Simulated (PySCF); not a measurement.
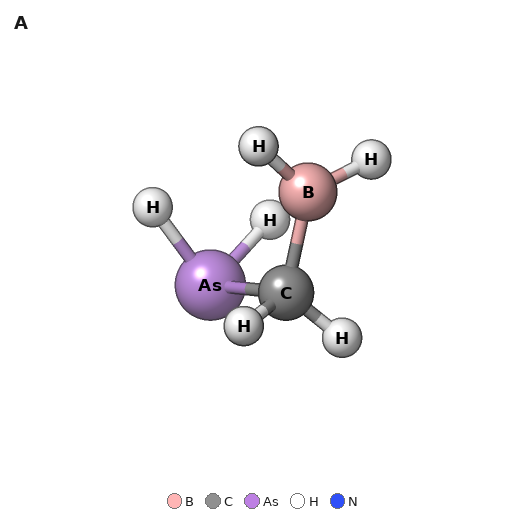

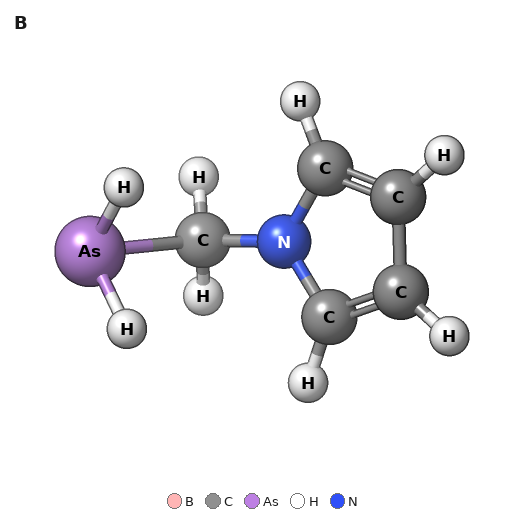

Two related species, optimised with GFN2-xTB; properties computed with PySCF 2.14.0. Both: charge 0, singlet.

What are A and B?

Answer. A is CH6AsB (BC[AsH2]), B is C5H8AsN ([AsH2]Cn1cccc1).

Compare them. With ωB97X-D/def2-SVPD: dipole moment (D), HOMO–LUMO gap (eV), HOMO energy (Kohn–Sham orbital) (eV), lowest vertical singlet excitation (eV), mean static polarisability (bohr³). With GFN2-xTB: mean As–C length (Å), mean As–H length (Å).

```json
{"quantity": "dipole moment (D)", "A": "0.72", "B": "1.33"}
{"quantity": "HOMO–LUMO gap (eV)", "A": "10.09", "B": "9.54"}
{"quantity": "HOMO energy (Kohn–Sham orbital) (eV)", "A": "−9.36", "B": "−7.97"}
{"quantity": "lowest vertical singlet excitation (eV)", "A": "5.89", "B": "5.82"}
{"quantity": "mean static polarisability (bohr³)", "A": "61.1", "B": "95.7"}
{"quantity": "mean As–C length (Å)", "A": "2.009", "B": "2.011"}
{"quantity": "mean As–H length (Å)", "A": "1.502", "B": "1.499"}
```

Each is one conformer, and no frequency run is at hand to confirm it as a minimum.

The geometry is semi-empirical. Around As, B such bond lengths and angles can be off by a tenth of an ångström or more and by several degrees, and values that hang on the shape move with them.

Time and hardware: of two timed runs behind this (TDDFT wB97X-D/def2-SVPD; inputs of 9 to 15 atoms), the shorter needed 10 s of wall time and the longer 57 s, on one thread of Arm Neoverse V1. The hosts were shared with other jobs.
